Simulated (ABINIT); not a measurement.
# Run report: PbHNO$_{4}$, projected density-of-states run (part 1 of 2)

The run: projected density-of-states run of PbHNO$_{4}$ (7 atoms in the cell). Method and program: Kohn-Sham DFT of a periodic cell, PBE, unnamed-code PAW PBE generated set soft_1, frozen core, no spin polarisation (ABINIT 10.8.3).

The structure was built on a prototype by a generator; it need not be a known phase.

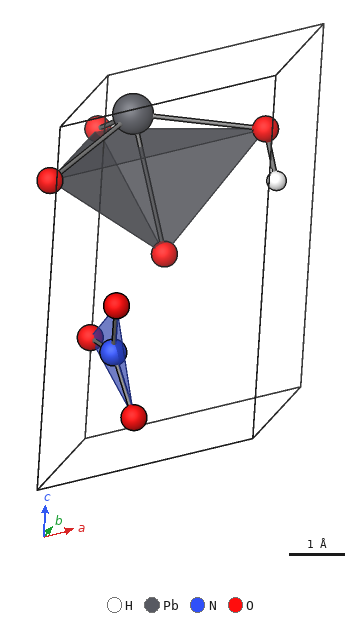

The structure (polyhedral view of the cell of the calculation, seen slightly off an axis; polyhedra are completed across the faces of the cell). An atom can appear more than once, as a periodic image.

Input
```
ndtset 2

pp_dirpath "./"
pseudos "H.GGA_PBE-dft_soft_1.xml, Pb.GGA_PBE-dft_soft_1.xml, N.GGA_PBE-dft_soft_1.xml, O.GGA_PBE-dft_soft_1.xml"

acell 3*1.0 Angstrom
rprim
     4.1992300000     0.1111700000     0.1681700000
     1.9160000000     3.8913200000     0.1256800000
     1.7608500000     1.2525900000     6.3726600000
ntypat 4
znucl 1 82 7 8
natom 7
typat 1 2 3 4 4 4 4
xred
     0.8914500000     0.6820200000     0.6279600000
     0.1442600000     0.9287200000     0.8835200000
     0.2567000000     0.2886100000     0.3017100000
     0.8310800000     0.6505600000     0.7840500000
     0.3869400000     0.2238000000     0.1129500000
     0.3110400000     0.0357600000     0.4585600000
     0.0772600000     0.6063300000     0.3227500000
chkprim 0
chksymtnons 0
tolsym 1.0e-6

ecut 16.0
pawecutdg 32.0
pawxcdev 0
pawovlp -1

ixc 11

occopt 3
tsmear 0.00183747

nstep 100

iomode 3
prtwf 0
prteig 0
prtebands 0
enunit 2
prtden1 1
prtvha1 1
prtvclmb1 1
prtpot1 1

kptopt1 1
ngkpt1 5 5 4
nshiftk1 1
shiftk1 0.0 0.0 0.0
nband1 27
tolvrs1 1.0e-9

iscf2 -3
getden2 1
nband2 31
nbdbuf2 4
tolwfr2 1.0e-10
kptopt2 1
ngkpt2 7 7 6
nshiftk2 1
shiftk2 0.0 0.0 0.0
prtdos2 3
dosdeltae2 0.02 eV
natsph 7
iatsph 1 2 3 4 5 6 7
```

Run on 4 threads of Arm Neoverse V2, 24 GiB of memory available, shared host.

Run as:
```bash
mpirun --bind-to none -np 4 abinit run.abi > log 2>&1
```

The program's output
```
.Version 10.8.3 of ABINIT
 DATASET    1 : space group P1 (#  1); Bravais aP (primitive triclinic)
================================================================================
 Values of the parameters that define the memory need for DATASET  1.
     intxc =       0    ionmov =       0      iscf =      17    lmnmax =      25
     lnmax =       7     mgfft =      48  mpssoang =       4    mqgrid =    3023
     natom =       7  nloc_mem =       2    nspden =       1   nspinor =       1
    nsppol =       1      nsym =       1    n1xccc =       1    ntypat =       4
    occopt =       3   xclevel =       2
       mpw =        2112          nfft =       43200          nkpt =          51
Pmy_natom=         2
 PAW method is used; the additional fine FFT grid is defined by:
   mgfftf=        72    nfftf =    145800
================================================================================
================================================================================

 DATASET    2 : space group P1 (#  1); Bravais aP (primitive triclinic)
================================================================================
 Values of the parameters that define the memory need for DATASET  2.
     intxc =       0    ionmov =       0      iscf =      -3    lmnmax =      25
     lnmax =       7     mgfft =      48  mpssoang =       4    mqgrid =    3023
     natom =       7  nloc_mem =       2    nspden =       1   nspinor =       1
    nsppol =       1      nsym =       1    n1xccc =       1    ntypat =       4
    occopt =       3   xclevel =       2
       mpw =        2111          nfft =       43200          nkpt =         148
Pmy_natom=         2
 PAW method is used; the additional fine FFT grid is defined by:
   mgfftf=        72    nfftf =    145800
================================================================================
================================================================================

--------------------------------------------------------------------------------
------------- Echo of variables that govern the present computation ------------
--------------------------------------------------------------------------------
 -outvars: echo values of preprocessed input variables --------
            acell      1.8897261259E+00  1.8897261259E+00  1.8897261259E+00 Bohr
              amu      1.00794000E+00  2.07200000E+02  1.40067400E+01
                       1.59994000E+01
          chkprim           0
      chksymtnons           0
        dosdeltae1     0.00000000E+00 Hartree
        dosdeltae2     7.34986444E-04 Hartree
             ecut      1.60000000E+01 Hartree
           enunit           2
           getden1          0
           getden2          1
           iatsph2       1    2    3    4    5    6    7
             iscf1         17
             iscf2         -3
                       outvar_i_n : Printing only first  50 k-points.
              ixc          11
           jdtset        1    2
                       outvar_i_n : Printing only first  50 k-points.
         kptrlatt1       5    0    0      0    5    0      0    0    4
         kptrlatt2       7    0    0      0    7    0      0    0    6
          kptrlen1     3.97226685E+01
          kptrlen2     5.56117360E+01
            natom           7
           natsph2       7
            nband1         27
            nband2         31
           nbdbuf1          0
           nbdbuf2          4
           ndtset           2
            ngfft          30      30      48
          ngfftdg          45      45      72
             nkpt1         51
             nkpt2        148
            nstep         100
             nsym           1
           ntypat           4
                       prtocc : prtvol=0, do not print more k-points.
                       prtocc : prtvol=0, do not print more k-points.
           occopt           3
        pawecutdg      3.20000000E+01 Hartree
          pawovlp     -1.0000000000E+00
         pawxcdev           0
           prtdos1          0
           prtdos2          3
        prtebands           0
           prteig           0
           prtpot1          1
           prtpot2          0
         prtvclmb1          1
         prtvclmb2          0
           prtvha1          1
           prtvha2          0
            prtwf           0
            rprim      4.1992300000E+00  1.1117000000E-01  1.6817000000E-01
                       1.9160000000E+00  3.8913200000E+00  1.2568000000E-01
                       1.7608500000E+00  1.2525900000E+00  6.3726600000E+00
          spgroup           1
           tolsym      1.00000000E-06
           tolvrs1     1.00000000E-09
           tolvrs2     0.00000000E+00
           tolwfr1     0.00000000E+00
           tolwfr2     1.00000000E-10
           tsmear      1.83747000E-03 Hartree
            typat      1  2  3  4  4  4  4
           useylm           1
                       outvars : Printing only first  50 k-points.
           xangst      6.1558972695E+00  3.5396369793E+00  4.2374069937E+00
                       3.9409546318E+00  4.7366724114E+00  5.7713542970E+00
                       2.1621851545E+00  1.5295301331E+00  2.0021369924E+00
                       6.1169634709E+00  3.6060214923E+00  5.2180091774E+00
                       2.2525388637E+00  1.0553735763E+00  8.1299083080E-01
                       2.1821000352E+00  7.4811959040E-01  2.9790488832E+00
                       2.0544751273E+00  2.7722864723E+00  2.1459723836E+00
            xcart      1.1632959899E+01  6.6889444760E+00  8.0075387021E+00
                       7.4473249287E+00  8.9510136057E+00  1.0906278997E+01
                       4.0859377755E+00  2.8903930529E+00  3.7834905822E+00
                       1.1559385682E+01  6.8143930246E+00  9.8606082678E+00
                       4.2566815404E+00  1.9943670197E+00  1.5363300131E+00
                       4.1235714459E+00  1.4137411353E+00  5.6295865049E+00
                       3.8823953231E+00  5.2388621752E+00  4.0553000788E+00
             xred      8.9145000000E-01  6.8202000000E-01  6.2796000000E-01
                       1.4426000000E-01  9.2872000000E-01  8.8352000000E-01
                       2.5670000000E-01  2.8861000000E-01  3.0171000000E-01
                       8.3108000000E-01  6.5056000000E-01  7.8405000000E-01
                       3.8694000000E-01  2.2380000000E-01  1.1295000000E-01
                       3.1104000000E-01  3.5760000000E-02  4.5856000000E-01
                       7.7260000000E-02  6.0633000000E-01  3.2275000000E-01
            znucl        1.00000   82.00000    7.00000    8.00000

================================================================================

 chkinp: Checking input parameters for consistency, jdtset=   1.

 chkinp: Checking input parameters for consistency, jdtset=   2.

================================================================================
== DATASET  1 ==================================================================

--- !DatasetInfo
iteration_state: {dtset: 1, }
dimensions: {natom: 7, nkpt: 51, mband: 27, nsppol: 1, nspinor: 1, nspden: 1, mpw: 2112, }
cutoff_energies: {ecut:  16.0, pawecutdg:  32.0, }
electrons: {nelect:   4.40000000E+01, charge:   0.00000000E+00, occopt:   3.00000000E+00, tsmear:   1.83747000E-03, }
meta: {optdriver: 0, ionmov: 0, optcell: 0, iscf: 17, paral_kgb: 0, }
...

 Exchange-correlation functional for the present dataset will be:
  GGA: Perdew-Burke-Ernzerhof functional - ixc=11
  J.P.Perdew, K.Burke, M.Ernzerhof, PRL 77, 3865 (1996)

 Real(R)+Recip(G) space primitive vectors, cartesian coordinates (Bohr,Bohr^-1):
 R(1)=  7.9353946  0.2100809  0.3177952  G(1)=  0.1286048 -0.0625717 -0.0232363
 R(2)=  3.6207153  7.3535291  0.2375008  G(2)= -0.0025981  0.1381220 -0.0264309
 R(3)=  3.3275242  2.3670520 12.0425821  G(3)= -0.0033425 -0.0010728  0.0841731
 Unit cell volume ucvol=  6.8421498E+02 bohr^3
 Angles (23,13,12)=  7.19465973E+01  7.22910148E+01  6.22306270E+01 degrees

 Coarse grid specifications (used for wave-functions):

 getcut: wavevector=  0.0000  0.0000  0.0000  ngfft=  30  30  48
         ecut(hartree)=     16.000   => boxcut(ratio)=   2.03230

 Fine grid specifications (used for densities):

 getcut: wavevector=  0.0000  0.0000  0.0000  ngfft=  45  45  72
         ecut(hartree)=     32.000   => boxcut(ratio)=   2.10734

--- Pseudopotential description ------------------------------------------------
- pspini: atom type   1  psp file is ./H.GGA_PBE-dft_soft_1.xml
 Pseudopotential format is: paw10
 basis_size (lnmax)=  3 (lmn_size=  5), orbitals=   0   0   1
 Spheres core radius: rc_sph= 1.25477815
 Shapefunction is NUMERIC type: directly read from atomic data file
 Radius for shape functions =  1.25477815
 Compensation charge density is not taken into account in XC energy/potential

- pspini: atom type   2  psp file is ./Pb.GGA_PBE-dft_soft_1.xml
 Pseudopotential format is: paw10
 basis_size (lnmax)=  7 (lmn_size= 25), orbitals=   0   0   1   1   2   2   3
 Spheres core radius: rc_sph= 2.63805767
 Shapefunction is NUMERIC type: directly read from atomic data file
 Radius for shape functions =  2.63805767
 Compensation charge density is not taken into account in XC energy/potential

- pspini: atom type   3  psp file is ./N.GGA_PBE-dft_soft_1.xml
 Pseudopotential format is: paw10
 basis_size (lnmax)=  5 (lmn_size= 13), orbitals=   0   0   1   1   2
 Spheres core radius: rc_sph= 1.93318983
 Shapefunction is NUMERIC type: directly read from atomic data file
 Radius for shape functions =  1.93318983
 Compensation charge density is not taken into account in XC energy/potential

- pspini: atom type   4  psp file is ./O.GGA_PBE-dft_soft_1.xml
 Pseudopotential format is: paw10
 basis_size (lnmax)=  5 (lmn_size= 13), orbitals=   0   0   1   1   2
 Spheres core radius: rc_sph= 1.79523982
 Shapefunction is NUMERIC type: directly read from atomic data file
 Radius for shape functions =  1.79523982
 Compensation charge density is not taken into account in XC energy/potential

   3.00679546E+03                                ecore*ucvol(ha*bohr**3)
--------------------------------------------------------------------------------

================================================================================

--- !BeginCycle
iteration_state: {dtset: 1, }
solver: {iscf: 17, nstep: 100, nline: 4, wfoptalg: 10, }
tolerances: {tolvrs: 1.00E-09, }
...

     iter   Etot(hartree)      deltaE(h)  residm     nres2
 ETOT  1  -136.01063544912    -1.360E+02 5.310E-01 4.191E+01
 ETOT  2  -136.32254533470    -3.119E-01 5.592E-02 1.901E+01
 ETOT  3  -136.28870863348     3.384E-02 2.975E-02 1.178E+00
 ETOT  4  -136.28853382244     1.748E-04 2.304E-02 4.293E-01
 ETOT  5  -136.28814622135     3.876E-04 2.535E-02 5.454E-02
 ETOT  6  -136.28844146463    -2.952E-04 6.776E-03 7.117E-03
 ETOT  7  -136.28853801875    -9.655E-05 4.345E-03 1.427E-03
 ETOT  8  -136.28856998655    -3.197E-05 1.587E-03 2.454E-04
 ETOT  9  -136.28857586277    -5.876E-06 4.583E-03 6.305E-05
 ETOT 10  -136.28857754567    -1.683E-06 9.281E-04 9.374E-06
 ETOT 11  -136.28857772072    -1.750E-07 1.299E-03 2.591E-06
 ETOT 12  -136.28857773818    -1.747E-08 3.301E-04 5.923E-07
 ETOT 13  -136.28857773816     2.558E-11 9.713E-04 1.716E-07
 ETOT 14  -136.28857773770     4.572E-10 1.376E-04 6.021E-08
 ETOT 15  -136.28857773739     3.146E-10 6.559E-04 1.225E-08
 ETOT 16  -136.28857773735     3.052E-11 8.021E-05 1.139E-09
 ETOT 17  -136.28857773737    -1.464E-11 4.138E-04 4.546E-10

 At SCF step   17       nres2   =  4.55E-10 < tolvrs=  1.00E-09 =>converged.

 Cartesian components of stress tensor (hartree/bohr^3)
  sigma(1 1)=  7.22690272E-06  sigma(3 2)=  5.06585073E-08
  sigma(2 2)=  4.94582118E-06  sigma(3 1)= -1.81837151E-07
  sigma(3 3)=  3.82581244E-06  sigma(2 1)= -8.98179556E-07

--- !ResultsGS
iteration_state: {dtset: 1, }
comment   : Summary of ground state results
lattice_vectors:
- [  7.9353946,   0.2100809,   0.3177952, ]
- [  3.6207153,   7.3535291,   0.2375008, ]
- [  3.3275242,   2.3670520,  12.0425821, ]
lattice_lengths: [   7.94453,    8.20002,   12.71610, ]
lattice_angles: [ 71.947,  72.291,  62.231, ] # degrees, (23, 13, 12)
lattice_volume:   6.8421498E+02
convergence: {deltae: -1.464E-11, res2:  4.546E-10, residm:  4.138E-04, diffor: null, }
etotal    :  -1.36288578E+02
entropy   :   0.00000000E+00
fermie    :   7.49640094E-02
cartesian_stress_tensor: # hartree/bohr^3
- [  7.22690272E-06,  -8.98179556E-07,  -1.81837151E-07, ]
- [ -8.98179556E-07,   4.94582118E-06,   5.06585073E-08, ]
- [ -1.81837151E-07,   5.06585073E-08,   3.82581244E-06, ]
pressure_GPa:  -1.5690E-01
xred      :
- [  8.9145E-01,   6.8202E-01,   6.2796E-01,  H]
- [  1.4426E-01,   9.2872E-01,   8.8352E-01, Pb]
- [  2.5670E-01,   2.8861E-01,   3.0171E-01,  N]
- [  8.3108E-01,   6.5056E-01,   7.8405E-01,  O]
- [  3.8694E-01,   2.2380E-01,   1.1295E-01,  O]
- [  3.1104E-01,   3.5760E-02,   4.5856E-01,  O]
- [  7.7260E-02,   6.0633E-01,   3.2275E-01,  O]
cartesian_forces: # hartree/bohr
- [  7.23778082E-06,  -4.99011592E-06,  -1.31453270E-04, ]
- [ -7.93438621E-07,  -5.74723042E-06,  -3.26381988E-06, ]
- [ -3.41719255E-05,   3.19746413E-05,  -1.40377838E-04, ]
- [ -6.87106695E-06,  -5.42489265E-06,   2.21990215E-04, ]
- [  3.95011556E-05,  -1.26112503E-04,  -3.06138816E-04, ]
- [  1.86994242E-05,  -2.65474616E-04,   3.23111633E-04, ]
- [ -2.36019295E-05,   3.75774717E-04,   3.61318960E-05, ]
force_length_stats: {min:   6.65678020E-06, max:   4.18601920E-04, mean:   2.34118791E-04, }
...

 Integrated electronic density in atomic spheres:
 ------------------------------------------------
 Atom  Sphere_radius  Integrated_density
    1        1.25478          1.00680557
    2        2.63806         11.74727110
    3        1.93319          6.61369592
    4        1.79524          5.78642746
    5        1.79524          5.92581582
    6        1.79524          5.97552237
    7        1.79524          5.96439187

================================================================================

 ----iterations are completed or convergence reached----
```
